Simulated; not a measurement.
# Na2CdH4: what a guessed cell relaxes into, part 3 of 3

Aim: relax a trial structure of Na2CdH4 and see where it ends.

DFT PBE, scalar-relativistic, plane waves, PAW. The steps go on from the part before.

### Step 4. Full relaxation

The end of the coarse run is made exact in the group found at a tolerance of 0.06 Å and reduced to its primitive cell.

input.yaml

```yaml
crystal:
  lattice:
    - [0.0, 3.6923015386, 3.6923015386]
    - [3.6923015386, 0.0, 3.6923015386]
    - [3.6923015386, 3.6923015386, 0.0]
  atoms:
    - { symbol: Na, position: [0.75, 0.75, 0.75] }
    - { symbol: Na, position: [0.0, 0.0, 0.0] }
    - { symbol: Cd, position: [0.5, 0.5, 0.5] }
    - { symbol: H, position: [0.3611888508, 0.9164334477, 0.3611888508] }
    - { symbol: H, position: [0.3611888508, 0.3611888508, 0.3611888508] }
    - { symbol: H, position: [0.9164334477, 0.3611888508, 0.3611888508] }
    - { symbol: H, position: [0.3611888508, 0.3611888508, 0.9164334477] }
basis:
  ecutwfc: 420
kpoints:
  mp_grid: { grid: [6, 6, 6] }
hamiltonian:
  xc: pbe
scf:
  occupations: { method: gaussian, width: 0.02 }
output:
  forces: true
  stress: true
  eigenvalues: true
  write_density: true
  write_potential: true
  elf: true
  volumetric_format: npy
relax:
  adjacent_minimum: "off"
  f_tol: 0.01
  max_steps: 80
  cell: { stress_tol: 0.05 }
```

On the command line:

```
$ dft run input.yaml --threads 1 --pin off --max-ram 2048MiB --backend cpu --events-out ev --progress --plain --runs-dir out
```

The log of the run:

```text
Warning: RAYON_NUM_THREADS=1 ignored (pool sized by the plan → 1); use --threads N
[... 10 set-up lines as earlier in the session ...]
Crystal: 7 atoms, lattice volume = 100.675 Å³
Basis set: ecut = 420 eV, 1989 PW (Γ), exchange–correlation on 72×72×72 points (8 copies of the dense FFT grid, shifted against one another)
Bands: 28, of which v1, the nominal top of the filled ones, is band 21 counted from 1 (20 counted from 0)
[... 1 set-up line as earlier in the session ...]
Space group: F-43m (ITA 216), of the structure as read, at distance tolerance 4.7e-5 Å
k-points: 16 of 216 (time reversal used)
[... 10 set-up lines as earlier in the session ...]
SCF iter   1: F=—  HF=-11289.556709 eV  |F-HF|=—  |Δ(HF+E_count)|=         —  Δρ=3.62e-3  dr2=2.03e-2  ethr=1.77e-3  ⟨swp⟩=6.4  Hψ=1922  notcnv=0
preconditioner: auto → none  [insulator: Δε(μ)=2.402 eV  Ē_g=10.923 eV  σ=0.020 eV  W_gap=1.00  n_scr=14 (ndim 8)  ℏωp=15.7 eV  f_vac=0.038  D(μ)=0.00/eV (n_scr^D=0)  ε∞_Penn≈3.1]
SCF iter   2: F=—  HF=-11289.553771 eV  |F-HF|=—  |Δ(HF+E_count)|=   2.94e-3  Δρ=1.06e-3  dr2=1.04e-3  ethr=4.84e-5  ⟨swp⟩=2.0  Hψ=794  notcnv=0  defer=38
SCF iter   3: F=—  HF=-11289.554251 eV  |F-HF|=—  |Δ(HF+E_count)|=   4.81e-4  Δρ=5.46e-4  dr2=3.07e-4  ethr=2.47e-6  ⟨swp⟩=2.2  Hψ=749  notcnv=0  defer=38
SCF iter   4: F=—  HF=-11289.554394 eV  |F-HF|=—  |Δ(HF+E_count)|=   1.43e-4  Δρ=2.09e-4  dr2=3.24e-5  ethr=7.32e-7  ⟨swp⟩=2.0  Hψ=554  notcnv=0  defer=38
SCF iter   5: F=—  HF=-11289.554420 eV  |F-HF|=—  |Δ(HF+E_count)|=   2.58e-5  Δρ=2.39e-5  dr2=3.04e-7  ethr=7.71e-8  ⟨swp⟩=2.0  Hψ=554  notcnv=0  defer=38
SCF iter   6: F=-11289.554421 eV  HF=-11289.554421 eV  |F-HF|=5.28e-8  |Δ(HF+E_count)|=   8.99e-7  Δρ=6.62e-6  dr2=2.43e-8  ethr=2.38e-10  ⟨swp⟩=12.0  Hψ=2860  notcnv=0
SCF 1 converged in 6 iterations: F = -11289.554421 eV  dr2 = 2.43e-8
relax step   1: F+E_penalty+E_count = -11289.55442061 eV  Δ(F+E_penalty+E_count) = +0.000e0 eV  max|allowed force component| = 6.023e-4 eV/Å  Δτ_max = 0.0000 Å  P = +0.069 GPa  Ω = 100.675 Å³  (6 SCF iters, dr2 threshold 1.00e-7 eV, accepted)
Crystal: 7 atoms, lattice volume = 100.940 Å³
[... 2 set-up lines as earlier in the session ...]
iter 1 solved again at ethr=8.50e-8 eV; its pass at ethr=3.10e-3 eV (dr2=3.57e-5 eV) is discarded
SCF iter   1: F=—  HF=-11289.554356 eV  |F-HF|=—  |Δ(HF+E_count)|=         —  Δρ=1.82e-4  dr2=4.82e-5  ethr=8.50e-8  ⟨swp⟩=2.0  Hψ=2192  notcnv=0
preconditioner: auto → none  [insulator: Δε(μ)=2.456 eV  Ē_g=10.964 eV  σ=0.020 eV  W_gap=1.00  n_scr=14 (ndim 8)  ℏωp=15.7 eV  f_vac=0.026  D(μ)=0.00/eV (n_scr^D=0)  ε∞_Penn≈3.0]
SCF iter   2: F=—  HF=-11289.554347 eV  |F-HF|=—  |Δ(HF+E_count)|=   8.70e-6  Δρ=1.12e-4  dr2=9.60e-6  ethr=8.50e-8  ⟨swp⟩=2.0  Hψ=766  notcnv=0
SCF iter   3: F=—  HF=-11289.554341 eV  |F-HF|=—  |Δ(HF+E_count)|=   6.25e-6  Δρ=2.83e-5  dr2=4.65e-7  ethr=2.29e-8  ⟨swp⟩=2.0  Hψ=763  notcnv=0
SCF iter   4: F=—  HF=-11289.554341 eV  |F-HF|=—  |Δ(HF+E_count)|=   1.26e-7  Δρ=8.09e-6  dr2=3.63e-8  ethr=1.11e-9  ⟨swp⟩=2.0  Hψ=499  notcnv=0
SCF iter   5: F=-11289.554341 eV  HF=-11289.554341 eV  |F-HF|=2.44e-10  |Δ(HF+E_count)|=   2.25e-8  Δρ=8.63e-7  dr2=4.55e-10  ethr=2.79e-11  ⟨swp⟩=7.1  Hψ=2071  notcnv=0
SCF 2 converged in 5 iterations: F = -11289.554341 eV  dr2 = 4.55e-10
relax step   2: F+E_penalty+E_count = -11289.55434111 eV  Δ(F+E_penalty+E_count) = +7.950e-5 eV  max|allowed force component| = 1.002e-3 eV/Å  Δτ_max = 0.0014 Å  P = +0.025 GPa  Ω = 100.940 Å³  energy of the carried Pulay correction = -1.490e-4 eV  (5 SCF iters, dr2 threshold 1.17e-8 eV, accepted)
[... 1 set-up line as earlier in the session ...]
iter 1 solved again at ethr=5.82e-8 eV; its pass at ethr=3.10e-3 eV (dr2=2.44e-5 eV) is discarded
SCF iter   1: F=—  HF=-11289.554511 eV  |F-HF|=—  |Δ(HF+E_count)|=         —  Δρ=6.49e-6  dr2=7.01e-9  ethr=5.82e-8  ⟨swp⟩=3.0  Hψ=3072  notcnv=0
preconditioner: auto → none  [insulator: Δε(μ)=2.455 eV  Ē_g=10.958 eV  σ=0.020 eV  W_gap=1.00  n_scr=14 (ndim 8)  ℏωp=15.7 eV  f_vac=0.026  D(μ)=0.00/eV (n_scr^D=0)  ε∞_Penn≈3.0]
SCF iter   2: F=—  HF=-11289.554485 eV  |F-HF|=—  |Δ(HF+E_count)|=   2.62e-5  Δρ=2.98e-6  dr2=1.38e-9  ethr=1.67e-11  ⟨swp⟩=2.4  Hψ=792  notcnv=0
SCF iter   3: F=—  HF=-11289.554485 eV  |F-HF|=—  |Δ(HF+E_count)|=   6.55e-9  Δρ=1.35e-6  dr2=2.44e-10  ethr=3.27e-12  ⟨swp⟩=2.0  Hψ=581  notcnv=0
SCF iter   4: F=-11289.554485 eV  HF=-11289.554485 eV  |F-HF|=5.64e-11  |Δ(HF+E_count)|=   1.66e-9  Δρ=2.59e-7  dr2=6.62e-11  ethr=1.00e-12  ⟨swp⟩=6.1  Hψ=1755  notcnv=0
SCF 3 converged in 4 iterations: F = -11289.554485 eV  dr2 = 6.62e-11
relax step   3: F+E_penalty+E_count = -11289.55448501 eV  Δ(F+E_penalty+E_count) = -1.439e-4 eV  max|allowed force component| = 1.003e-3 eV/Å  Δτ_max = 0.0000 Å  P = +0.025 GPa  Ω = 100.940 Å³  stress off target by 2.55e-2 GPa  SCF on the basis re-selected at this cell (its energy is not comparable with the rows above)  (4 SCF iters)
basis re-selected at this cell: Δ(F+E_penalty+E_count) = -1.439e-4 eV, ΔP = +0.001 GPa vs the last step (what re-selecting the basis moved, of the pressure what is left beyond the Pulay correction that the steps carried, after the strain that the cell walked since its last selection, with what the two solves' SCF thresholds leave and, on support functions, any second-order correction that the steps lacked; it is no measure of the basis error at this ecutwfc). This SCF's stress stands 2.55e-2 GPa from its target on what of the cell is left free (relax.cell.stress_tol is 5.00e-2 GPa) and its largest allowed force component is 1.00e-3 eV/Å (relax.f_tol is 1.00e-2 eV/Å): within both
SCF converged after 4 iterations
Free energy (F): -11289.554485 eV
Harris-Foulkes:  -11289.554485 eV  (|F-HF|=5.64e-11)
Internal energy: -11289.554485 eV  (E = F + TS)
E sigma→0 (E₀):  -11289.554485 eV
Fermi energy:    4.401763 eV
--- Per-component energies (eV) ---
  E_band       = -1034.202974
  E_kinetic    = 795.805156
  E_local      = -6932.979729  (includes V_loc(G=0)·N_el)
  E_nonlocal   = 265.288268
  E_hartree    = 2910.457696
  E_xc         = -290.766677
  E_vxc        = -368.582154  (∫ρ·V_xc dr)
  E_paw        = -4606.932459  (= ΣΔE_a)
  E_vpaw       = -614.644646  (= ΣTr[D̂ρ^β])
  E_aug_tail   = -0.004635  (compensation charges beyond the density's cutoff)
  E_ewald      = -3430.422106
  E_smearing   = -0.000000  (= −TS)
  E_closure    = -0.000000  (closes the sum)
  Σ components = -11289.554485   (vs F -11289.554485, Δ=0.00e0)
--- Forces (eV/Å), atoms counted from 1 ---
  atom   1  Na     0.00000000     0.00000000     0.00000000
  atom   2  Na     0.00000000    -0.00000000    -0.00000000
  atom   3  Cd    -0.00000000     0.00000000     0.00000000
  atom   4  H      0.00100297    -0.00100297     0.00100297
  atom   5  H     -0.00100297    -0.00100297    -0.00100297
  atom   6  H     -0.00100297     0.00100297     0.00100297
  atom   7  H      0.00100297     0.00100297    -0.00100297
  max |Σ_I F_I| component: 2.10e-17 eV/Å
--- Stress (GPa, compression-positive) ---
        0.025476      -0.000000       0.000000
        0.000000       0.025476       0.000000
        0.000000       0.000000       0.025476
  P = ⅓ Tr σ = 0.0255 GPa (0.255 kbar)
--- Band table (eV; the first three rows and the last of 16) ---
  k-point 0: bands = ["-98.1739", "-59.2046", "-59.2046", "-59.2046", "-49.1474", "-49.0533", "-21.0616", "-21.0616", "-21.0616", "-20.9648", "-20.9648", "-20.9648", "-4.4087", "-4.4087", "-4.4087", "-3.9687", "-3.9687", "-2.8606", "3.1745", "3.1745", "3.1745", "6.9157", "7.8126", "8.0543", "8.0543", "8.0543", "10.2307", "10.2307"]
  k-point 1: bands = ["-98.1739", "-59.2046", "-59.2046", "-59.2046", "-49.1474", "-49.0533", "-21.0622", "-21.0622", "-21.0617", "-20.9651", "-20.9643", "-20.9643", "-4.4245", "-4.4035", "-4.4035", "-3.9685", "-3.9685", "-2.6598", "2.4379", "3.0833", "3.0833", "6.3872", "8.2228", "8.2228", "8.2772", "8.9167", "9.6856", "9.6856"]
  k-point 2: bands = ["-98.1739", "-59.2046", "-59.2046", "-59.2046", "-49.1473", "-49.0534", "-21.0632", "-21.0632", "-21.0618", "-20.9657", "-20.9633", "-20.9633", "-4.4537", "-4.3931", "-4.3931", "-3.9680", "-3.9680", "-2.1282", "1.1187", "2.9171", "2.9171", "6.0083", "8.1493", "8.1493", "8.6407", "9.4996", "10.1897", "10.1897"]
  k-point 15: bands = ["-98.1739", "-59.2046", "-59.2046", "-59.2046", "-49.1472", "-49.0535", "-21.0663", "-21.0662", "-21.0577", "-20.9697", "-20.9609", "-20.9607", "-4.4897", "-4.3776", "-4.3680", "-3.9821", "-3.9600", "-1.1813", "0.3155", "2.0133", "2.1842", "6.4497", "6.4563", "8.8192", "9.2145", "11.3495", "11.6224", "12.0704"]
--- Relaxed structure (2 steps of the walk, 2 accepted, 1 SCFs on fresh bases) ---
  F+E_penalty+E_count = -11289.55448501 eV   max|allowed force component| = 1.003e-3 eV/Å   (the final SCF, on the basis selected at the relaxed cell)
  cell:  # Å, volume = 100.9400 Å³
    - [5.987062138652318e-34, 3.6955386790526346, 3.6955386790526346]
    - [3.6955386790526346, 1.0190744065791178e-33, 3.6955386790526346]
    - [3.6955386790526346, 3.6955386790526346, 8.025210951810553e-34]
  atoms:
    - { symbol: Na, position: [0.75, 0.75, 0.75] }
    - { symbol: Na, position: [4.162707116820549e-17, 4.163126600503073e-17, 4.1643850515506526e-17] }
    - { symbol: Cd, position: [0.5000000000000001, 0.5000000000000001, 0.5000000000000001] }
    - { symbol: H, position: [0.36129560552180046, 0.9161131834345995, 0.3612956055218005] }
    - { symbol: H, position: [0.36129560552180046, 0.36129560552180046, 0.36129560552180046] }
    - { symbol: H, position: [0.9161131834345995, 0.36129560552180046, 0.3612956055218005] }
    - { symbol: H, position: [0.36129560552180046, 0.36129560552180046, 0.9161131834345995] }
```

Run time: 13 s. Hardware: 1 thread of Arm Neoverse V1, shared host; peak memory 0.34 GiB.

Step by step:

| step | energy from step 1 (eV/cell) | largest force component (eV/Å) | pressure (GPa) | volume (Å³) |
| --- | --- | --- | --- | --- |
| 1 | 0.0000 | 0.0006 | 0.07 | 100.68 |
| 2 | 0.0001 | 0.0010 | 0.02 | 100.94 |
| 3 | -0.0001 | 0.0010 | 0.03 | 100.94 |

Step 1 is the start. Step 3 repeats the geometry before it on a plane-wave basis chosen anew for that cell, so its energy need not be comparable with the rows above.

Lengths and angles in the start's conventional setting:

|  | before | after | change |
| --- | --- | --- | --- |
| a (Å) | 7.385 | 7.391 | +0.1 % |
| b (Å) | 7.385 | 7.391 | +0.1 % |
| c (Å) | 7.385 | 7.391 | +0.1 % |
| volume (Å³/atom) | 14.38 | 14.42 | +0.3 % |
| shortest distance (Å) | 1.775 | 1.776 | 0.0 % |
| space group (0.01 Å) | F-43m | F-43m | same |

The run keeps the 24 symmetry operations of the start, so it could not have lowered the symmetry.

The maps below are laid out on this run's own conventional cell (a, b, c = 7.391, 7.391, 7.391 Å).

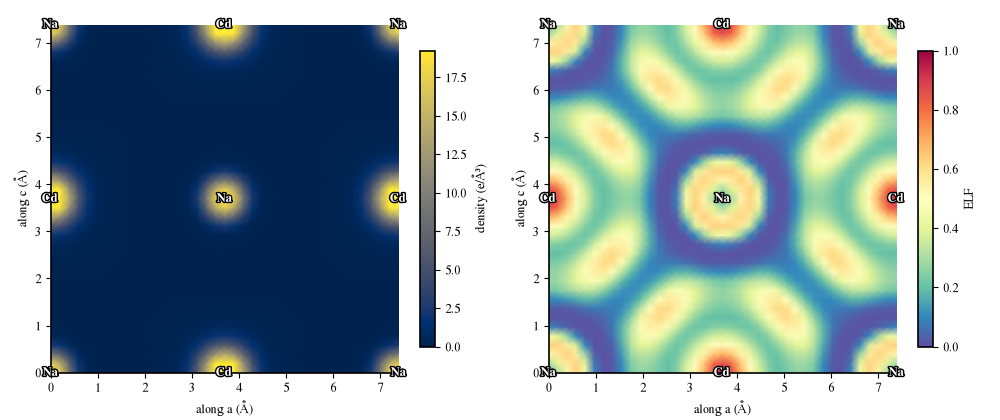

Density (left) and ELF (right) in a lattice plane of the grid's cell (edges 7.39 and 7.39 Å, at 0.000 of the third edge), which holds Na and Cd. Only atoms in the plane are labelled; the density scale stops at 19.25 e/Å³. Both are smooth fields of the valence electrons: close to the nuclei they are not physical.

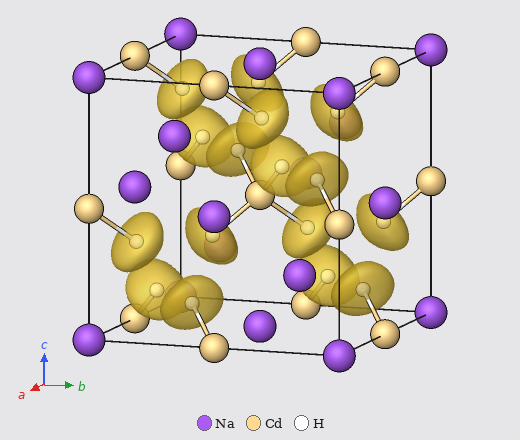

Surface of ELF = 0.85, drawn in one cell.

Maxima of ELF outside the ion cores: 1.00 at H.

### Step 5. Variant: pseudopotentials.kind nc, pseudopotentials.accuracy standard, ecutwfc left out

input.yaml

```yaml
crystal:
  lattice:
    - [0.0, 3.6955386791, 3.6955386791]
    - [3.6955386791, 0.0, 3.6955386791]
    - [3.6955386791, 3.6955386791, 0.0]
  atoms:
    - { symbol: Na, position: [0.75, 0.75, 0.75] }
    - { symbol: Na, position: [0.0, 0.0, 0.0] }
    - { symbol: Cd, position: [0.5, 0.5, 0.5] }
    - { symbol: H, position: [0.3612956055, 0.9161131834, 0.3612956055] }
    - { symbol: H, position: [0.3612956055, 0.3612956055, 0.3612956055] }
    - { symbol: H, position: [0.9161131834, 0.3612956055, 0.3612956055] }
    - { symbol: H, position: [0.3612956055, 0.3612956055, 0.9161131834] }
kpoints:
  mp_grid: { grid: [6, 6, 6] }
hamiltonian:
  xc: pbe
  pseudopotentials: { kind: nc, accuracy: standard }
scf:
  occupations: { method: gaussian, width: 0.02 }
output:
  forces: true
  eigenvalues: true
  stress: true
```

On the command line:

```
$ dft run input.yaml --threads 1 --pin off --max-ram 2048MiB --backend cpu --events-out ev --progress --plain --runs-dir out
```

The log of the run:

```text
Warning: RAYON_NUM_THREADS=1 ignored (pool sized by the plan → 1); use --threads N
[... 1 set-up line as earlier in the session ...]
Pseudopotentials: kind: nc
Pseudopotential: Na, nc, valence charge 9, recommended cutoff 1197.300995 eV (normal), Na.nc.paw (PseudoDojo's, or run here from an input of PseudoDojo's; its table is named by hamiltonian.pseudopotentials.accuracy)
Pseudopotential: Cd, nc, valence charge 20, recommended cutoff 1387.780699 eV (normal), Cd.nc.paw (PseudoDojo's, or run here from an input of PseudoDojo's; its table is named by hamiltonian.pseudopotentials.accuracy)
Pseudopotential: H, nc, valence charge 1, recommended cutoff 979.609905 eV (normal), H.nc.paw (PseudoDojo's, or run here from an input of PseudoDojo's; its table is named by hamiltonian.pseudopotentials.accuracy)
[... 5 set-up lines as earlier in the session ...]
Crystal: 7 atoms, lattice volume = 100.940 Å³
Basis set: ecut = 1387.780699 eV, 11935 PW (Γ), exchange–correlation on 128×128×128 points (8 copies of the dense FFT grid, shifted against one another)
Bands: 28, of which v1, the nominal top of the filled ones, is band 21 counted from 1 (20 counted from 0)
[... 2 set-up lines as earlier in the session ...]
k-points: 16 of 216 (time reversal used)
Non-local potential: Na, projectors of the file, l = 0: 2, l = 1: 2
Non-local potential: Cd, projectors of the file, l = 0: 2, l = 1: 2, l = 2: 2
[... 1 set-up line as earlier in the session ...]
Initial density: superposition of atomic densities (chi_scale 0.1, normalization cell, long waves kept (reshape's long-wave potential 0.05 eV rms))
[... 2 set-up lines as earlier in the session ...]
SCF iter   1: F=—  HF=-7323.045126 eV  |F-HF|=—  |Δ(HF+E_count)|=         —  Δρ=7.38e-2  dr2=6.04e0  ethr=3.10e-3  ⟨swp⟩=6.7  Hψ=2033  notcnv=0
preconditioner: auto → none  [insulator: Δε(μ)=2.669 eV  Ē_g=9.795 eV  σ=0.020 eV  W_gap=1.00  n_scr=14 (ndim 8)  ℏωp=15.7 eV  f_vac=0.000  D(μ)=0.00/eV (n_scr^D=0)  ε∞_Penn≈3.6]
SCF iter   2: F=—  HF=-7321.601603 eV  |F-HF|=—  |Δ(HF+E_count)|=    1.44e0  Δρ=3.89e-2  dr2=1.22e0  ethr=3.10e-3  ⟨swp⟩=4.8  Hψ=1381  notcnv=0  defer=37
SCF iter   3: F=—  HF=-7321.222281 eV  |F-HF|=—  |Δ(HF+E_count)|=   3.79e-1  Δρ=8.41e-3  dr2=5.32e-2  ethr=2.90e-3  ⟨swp⟩=3.0  Hψ=1151  notcnv=0  defer=26
automatic band count: iteration 3 solves 27 bands in place of 28: the levels show a gap, and the empty bands left out lie too high to hold charge; the band table lists the bands solved (type scf.n_extra_bands for more)
SCF iter   4: F=—  HF=-7321.216772 eV  |F-HF|=—  |Δ(HF+E_count)|=   5.51e-3  Δρ=2.46e-3  dr2=3.07e-3  ethr=1.27e-4  ⟨swp⟩=2.6  Hψ=963  notcnv=0  defer=16
automatic band count: iteration 4 solves 26 bands in place of 27: the levels show a gap, and the empty bands left out lie too high to hold charge; the band table lists the bands solved (type scf.n_extra_bands for more)
SCF iter   5: F=—  HF=-7321.217631 eV  |F-HF|=—  |Δ(HF+E_count)|=   8.59e-4  Δρ=4.00e-4  dr2=7.93e-5  ethr=7.32e-6  ⟨swp⟩=2.0  Hψ=545  notcnv=0
automatic band count: iteration 5 solves 25 bands in place of 26: the levels show a gap, and the empty bands left out lie too high to hold charge; the band table lists the bands solved (type scf.n_extra_bands for more)
SCF iter   6: F=—  HF=-7321.217578 eV  |F-HF|=—  |Δ(HF+E_count)|=   5.33e-5  Δρ=1.13e-4  dr2=8.43e-6  ethr=1.89e-7  ⟨swp⟩=2.0  Hψ=719  notcnv=0
SCF iter   7: F=—  HF=-7321.217582 eV  |F-HF|=—  |Δ(HF+E_count)|=   4.01e-6  Δρ=3.59e-5  dr2=9.50e-7  ethr=2.01e-8  ⟨swp⟩=2.0  Hψ=720  notcnv=0
SCF iter   8: F=-7321.217582 eV  HF=-7321.217582 eV  |F-HF|=1.35e-9  |Δ(HF+E_count)|=   2.81e-7  Δρ=2.81e-6  dr2=2.92e-9  ethr=2.38e-10  ⟨swp⟩=5.5  Hψ=2112  notcnv=0
SCF 1 converged in 8 iterations: F = -7321.217582 eV  dr2 = 2.92e-9
SCF converged after 8 iterations
Free energy (F): -7321.217582 eV
Harris-Foulkes:  -7321.217582 eV  (|F-HF|=1.35e-9)
Internal energy: -7321.217582 eV  (E = F + TS)
E sigma→0 (E₀):  -7321.217582 eV
Fermi energy:    4.385443 eV
--- Per-component energies (eV) ---
  E_band       = -1035.508707
  E_kinetic    = 3236.044258
  E_local      = -8251.913537  (includes V_loc(G=0)·N_el)
  E_nonlocal   = -696.885858
  E_hartree    = 2891.965786
  E_xc         = -1070.006126
  E_vxc        = -1106.686855  (∫ρ·V_xc dr)
  E_ewald      = -3430.422106
  E_smearing   = -0.000000  (= −TS)
  E_closure    = 0.000000  (closes the sum)
  Σ components = -7321.217582   (vs F -7321.217582, Δ=0.00e0)
--- Forces (eV/Å), atoms counted from 1 ---
  atom   1  Na    -0.00000000     0.00000000    -0.00000000
  atom   2  Na     0.00000000     0.00000000     0.00000000
  atom   3  Cd     0.00000000     0.00000000    -0.00000000
  atom   4  H      0.00123766    -0.00123766     0.00123766
  atom   5  H     -0.00123766    -0.00123766    -0.00123766
  atom   6  H     -0.00123766     0.00123766     0.00123766
  atom   7  H      0.00123766     0.00123766    -0.00123766
  max |Σ_I F_I| component: 7.13e-17 eV/Å
--- Stress (GPa, compression-positive) ---
        0.050700       0.000000      -0.000000
        0.000000       0.050700       0.000000
       -0.000000       0.000000       0.050700
  P = ⅓ Tr σ = 0.0507 GPa (0.507 kbar)
--- Band table (eV; the first three rows and the last of 16) ---
  k-point 0: bands = ["-98.2362", "-59.2616", "-59.2616", "-59.2616", "-49.1790", "-49.0828", "-21.0971", "-21.0971", "-21.0971", "-21.0018", "-21.0018", "-21.0018", "-4.4227", "-4.4227", "-4.4227", "-3.9828", "-3.9828", "-2.8777", "3.1563", "3.1563", "3.1563", "6.9033", "7.7943", "8.0417", "8.0417"]
  k-point 1: bands = ["-98.2362", "-59.2616", "-59.2616", "-59.2616", "-49.1790", "-49.0829", "-21.0976", "-21.0976", "-21.0971", "-21.0021", "-21.0013", "-21.0013", "-4.4386", "-4.4175", "-4.4175", "-3.9827", "-3.9827", "-2.6769", "2.4201", "3.0653", "3.0653", "6.3732", "8.2098", "8.2098", "8.2612"]
  k-point 2: bands = ["-98.2362", "-59.2616", "-59.2616", "-59.2616", "-49.1789", "-49.0829", "-21.0987", "-21.0987", "-21.0973", "-21.0027", "-21.0003", "-21.0003", "-4.4678", "-4.4071", "-4.4071", "-3.9822", "-3.9822", "-2.1454", "1.1012", "2.8994", "2.8994", "5.9926", "8.1353", "8.1353", "8.6302"]
  k-point 15: bands = ["-98.2362", "-59.2616", "-59.2616", "-59.2616", "-49.1788", "-49.0830", "-21.1018", "-21.1017", "-21.0931", "-21.0068", "-20.9978", "-20.9976", "-4.5038", "-4.3916", "-4.3821", "-3.9963", "-3.9742", "-1.1988", "0.2982", "1.9954", "2.1664", "6.4343", "6.4420", "8.8053", "9.2014"]
```

It took 22 s on 1 thread of Arm Neoverse V1, shared host; peak memory 0.55 GiB.

| run | ending | energy change | pressure (GPa) | gap (eV) | force (eV/Å) | cycles | time |
| --- | --- | --- | --- | --- | --- | --- | --- |
| step 4 | converged | - | 0.0 | 2.45 | 0.00 | - | 13 s |
| variant | converged | not comparable | 0.1 | 2.46 | 0.00 | 8 | 22 s |

After a change of potentials the difference of the totals has no physical meaning; pressure, gap, moments and forces, where computed, barely move.

### Step 6. Outcome

The summary covers parts 1 to 3. Changes of volume or cell count from the first structure of part 1.

| quantity | value |
| --- | --- |
| symmetry at the end (tolerance 0.02 Å) | space group F-43m (No. 216) |
| conventional cell | a = 7.391 Å, b = 7.391 Å, c = 7.391 Å, α = 90.00°, β = 90.00°, γ = 90.00° |
| volume | 14.42 Å³/atom |
| energy over the elements (uncorrected; H, N, O, F and Cl as molecules) | +0.17 eV/atom |
| gap on the mesh | 2.45 eV |

In words: The space group F-43m (No. 216) is kept, and the volume per atom grows by 20.1 % from the first guess. With a positive formation energy it can't be a ground state. No finished test with a distortion of lower symmetry is shown, so the end may be a saddle point.
